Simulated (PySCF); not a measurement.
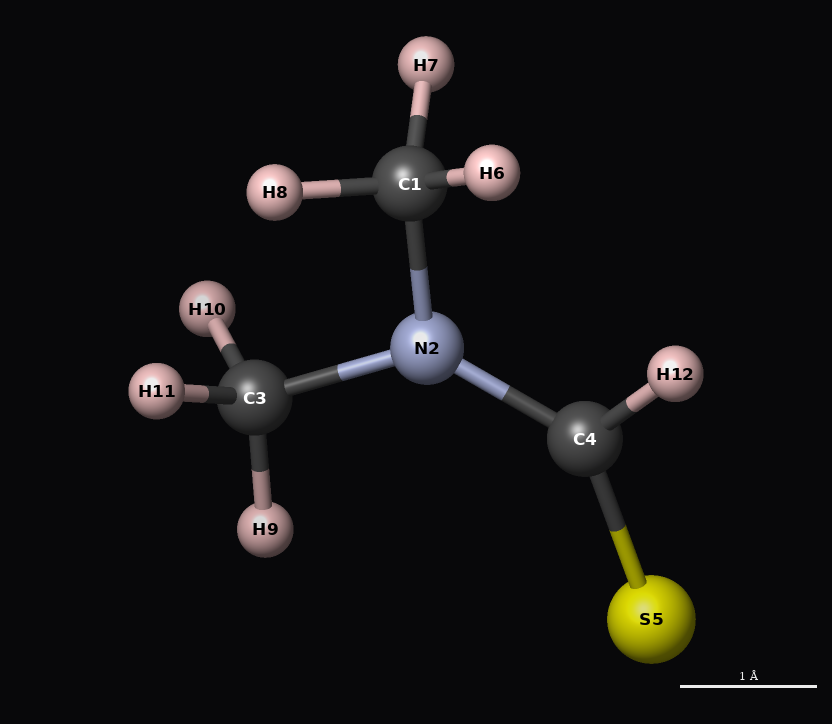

The atoms are numbered. Geometry: a frame of a GFN2-xTB molecular-dynamics simulation, not a minimum.

Which atoms are bonded, and how long are the bonds?

```csv
bond,length (Å),order
C1–N2,1.404,single
C1–H6,1.034,single
C1–H7,1.094,single
C1–H8,1.076,single
N2–C3,1.418,single
N2–C4,1.349,single
C3–H9,1.113,single
C3–H10,1.097,single
C3–H11,1.109,single
C4–S5,1.635,double
C4–H12,1.095,single
```

Run time: the PBE0/pcSseg-1 NMR shielding run behind this (12 atoms in its input) took 25 s (wall time) on one thread (processor not recorded).
